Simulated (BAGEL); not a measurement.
# HF/cc-pVDZ (density fitting with qzvpp-jkfit) run of CuAsH4 (Cu(AsH3)H)

What is the energy change on altering one bond length of CuAsH4 (Cu(AsH3)H) at HF/cc-pVDZ (density fitting with qzvpp-jkfit)? 

Program for the calculation: BAGEL 1.2.2.

8 further runs of the same task are left out: 8 that didn't finish.

## Step 1: The molecule

CuAsH4: 6 atoms, total charge 0, spin state singlet. SMILES: `[H][Cu]<-[AsH3]`. The shape comes from GFN2-xTB, which is rough for such elements, and wasn't checked as a minimum.

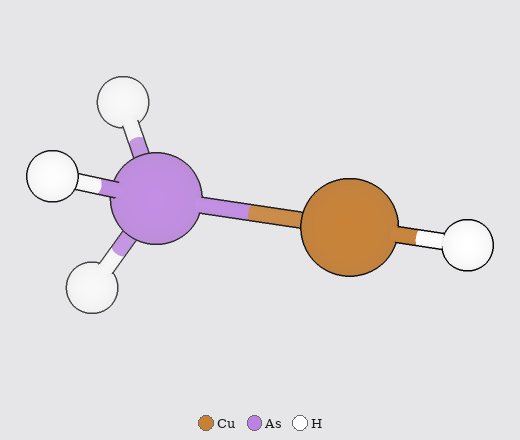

Viewed from a chosen angle; copper orange, arsenic purple, hydrogen white.

## Step 2: The energy at HF/cc-pVDZ (density fitting with qzvpp-jkfit)

hf.json

```json
{ "bagel": [

{
  "title": "molecule",
  "basis": "cc-pvdz.json",
  "df_basis": "qzvpp-jkfit",
  "angstrom": "true",
  "geometry": [
    { "atom": "Cu", "xyz": [       0.000720,       0.011210,      -1.762850 ] },
    { "atom": "As", "xyz": [      -0.007810,      -0.015110,       0.629670 ] },
    { "atom": "H", "xyz": [       0.775190,      -0.970950,       1.450720 ] },
    { "atom": "H", "xyz": [      -1.221000,      -0.199010,       1.465190 ] },
    { "atom": "H", "xyz": [       0.442060,       1.142740,       1.440560 ] },
    { "atom": "H", "xyz": [       0.010840,       0.031110,      -3.223300 ] }
  ]
},

{
  "title": "hf"
},

{
  "title": "print",
  "file": "orbitals.molden",
  "orbitals": "true"
}

]}
```

The basis set cc-pVDZ is read from a file made from the Basis Set Exchange's data (not shown).

The run is started by

```console
BAGEL_NUM_THREADS=1 BAGEL hf.json > hf.out
```

Output:

```text
* using 1 threads per process

  ===============================================================
  ===============================================================

  *** Geometry ***

  { "atom" : "Cu", "xyz" : [      0.001361,      0.021184,     -3.331304 ] },
  { "atom" : "As", "xyz" : [     -0.014759,     -0.028554,      1.189904 ] },
  { "atom" : "H", "xyz" : [      1.464897,     -1.834830,      2.741463 ] },
  { "atom" : "H", "xyz" : [     -2.307356,     -0.376074,      2.768808 ] },
  { "atom" : "H", "xyz" : [      0.835372,      2.159466,      2.722264 ] },
  { "atom" : "H", "xyz" : [      0.020485,      0.058789,     -6.091154 ] },

  Number of auxiliary basis functions:      602

  Since a DF basis is specified, we compute 2- and 3-index integrals:
    o Being stored without compression. Storage requirement is 0.039 GB

  Number of basis functions:       90
  Number of electrons      :       66

    * METHOD: MOLECULE                             0.48

  *** RHF ***

  === Nuclear Repulsion ===
   276.4382092195

      * DIIS with orbital gradients will be used.

  === RHF iteration (cc-pvdz.json) ===
      0      -3874.70130284          0.04431175           0.17
      1      -3848.58822555          0.19527649           0.16
      2      -3875.32240712          0.01411931           0.16
      3      -3875.40347579          0.00765760           0.16
      4      -3875.42127264          0.00185635           0.16
      5      -3875.42246777          0.00016254           0.17
      6      -3875.42249741          0.00006407           0.16
      7      -3875.42250280          0.00002146           0.16
      8      -3875.42250371          0.00000852           0.17
      9      -3875.42250389          0.00000203           0.16
     10      -3875.42250390          0.00000057           0.17
     11      -3875.42250390          0.00000023           0.16
     12      -3875.42250390          0.00000009           0.16
     13      -3875.42250390          0.00000004           0.16
     14      -3875.42250390          0.00000001           0.16
     15      -3875.42250390          0.00000000           0.17
    * SCF iteration converged.

    * Permanent dipole moment:
           (    0.013310,     0.032074,    -2.539089) a.u.

    * METHOD: HF                                   3.06

    * METHOD: PRINT                                0.01

  ===============================================================
```

Run time: 3.9 s. Hardware: 1 thread of Arm Neoverse V2, shared host; peak memory 0.16 GiB.

## Step 3: The distorted shape at the same level

input.json

```json
{ "bagel": [

{
  "title": "molecule",
  "basis": "cc-pvdz.json",
  "df_basis": "qzvpp-jkfit",
  "angstrom": true,
  "geometry": [
    { "atom": "Cu", "xyz": [       0.182718,       0.038798,      -1.888192 ] },
    { "atom": "As", "xyz": [       0.174188,       0.012478,       0.504328 ] },
    { "atom": "H", "xyz": [       0.957188,      -0.943362,       1.325378 ] },
    { "atom": "H", "xyz": [      -1.221000,      -0.199010,       1.465190 ] },
    { "atom": "H", "xyz": [       0.624058,       1.170328,       1.315218 ] },
    { "atom": "H", "xyz": [       0.192838,       0.058698,      -3.348642 ] }
  ]
},

{
  "title": "hf"
},

{
  "title": "print",
  "file": "orbitals.molden",
  "orbitals": true
}

]}
```

The basis set cc-pVDZ is read from a file made from the Basis Set Exchange's data (not shown).

The run is started by

```console
BAGEL_NUM_THREADS=1 BAGEL input.json > input.out
```

Output:

```text
* using 1 threads per process

  ===============================================================
  ===============================================================

  *** Geometry ***

  { "atom" : "Cu", "xyz" : [      0.345287,      0.073318,     -3.568166 ] },
  { "atom" : "As", "xyz" : [      0.329168,      0.023580,      0.953042 ] },
  { "atom" : "H", "xyz" : [      1.808823,     -1.782696,      2.504601 ] },
  { "atom" : "H", "xyz" : [     -2.307356,     -0.376074,      2.768808 ] },
  { "atom" : "H", "xyz" : [      1.179299,      2.211599,      2.485402 ] },
  { "atom" : "H", "xyz" : [      0.364411,      0.110923,     -6.328016 ] },

  Number of auxiliary basis functions:      602

  Since a DF basis is specified, we compute 2- and 3-index integrals:
    o Being stored without compression. Storage requirement is 0.039 GB

  Number of basis functions:       90
  Number of electrons      :       66

    * METHOD: MOLECULE                             0.49

  *** RHF ***

  === Nuclear Repulsion ===
   274.6388002346

      * DIIS with orbital gradients will be used.

  === RHF iteration (cc-pvdz.json) ===
      0      -3874.68895790          0.04433674           0.16
      1      -3847.73686468          0.19331361           0.16
      2      -3875.29748103          0.01522323           0.16
      3      -3875.38774072          0.00845103           0.16
      4      -3875.40944508          0.00205185           0.16
      5      -3875.41089955          0.00016939           0.22
      6      -3875.41093270          0.00007064           0.21
      7      -3875.41093933          0.00002310           0.19
      8      -3875.41094037          0.00000888           0.17
      9      -3875.41094056          0.00000227           0.17
     10      -3875.41094057          0.00000074           0.17
     11      -3875.41094057          0.00000034           0.17
     12      -3875.41094057          0.00000013           0.17
     13      -3875.41094057          0.00000005           0.17
     14      -3875.41094057          0.00000002           0.17
     15      -3875.41094057          0.00000001           0.16
    * SCF iteration converged.

    * Permanent dipole moment:
           (   -0.074101,     0.018193,    -2.474562) a.u.

    * METHOD: HF                                   3.17

    * METHOD: PRINT                                0.01

  ===============================================================
```

Run time: 3.9 s. Hardware: 1 thread of Arm Neoverse V2, shared host; peak memory 0.16 GiB.

## Step 4: What came out

Level: HF/cc-pVDZ (density fitting with qzvpp-jkfit).

| quantity | value |
| --- | --- |
| first shape: total energy | -3875.42250 Eh |
| first shape: dipole moment | 6.45 D |
| first shape: HOMO energy | -8.53 eV |
| first shape: LUMO energy | 1.82 eV |
| first shape: HOMO–LUMO gap | 10.34 eV |
| distorted shape: total energy | -3875.41094 Eh |
| distorted shape: dipole moment | 6.29 D |
| distorted shape: HOMO energy | -8.57 eV |
| distorted shape: LUMO energy | 1.43 eV |
| distorted shape: HOMO–LUMO gap | 10.00 eV |
| energy change with the As2–H4 bond stretched from 1.485 to 1.707 Å | 0.315 eV |

**Reading.** With the As2–H4 bond stretched from 1.485 to 1.707 Å the energy rises by 0.31 eV (30.4 kJ/mol). The first shape isn't relaxed at this level, so the change isn't measured from a minimum.
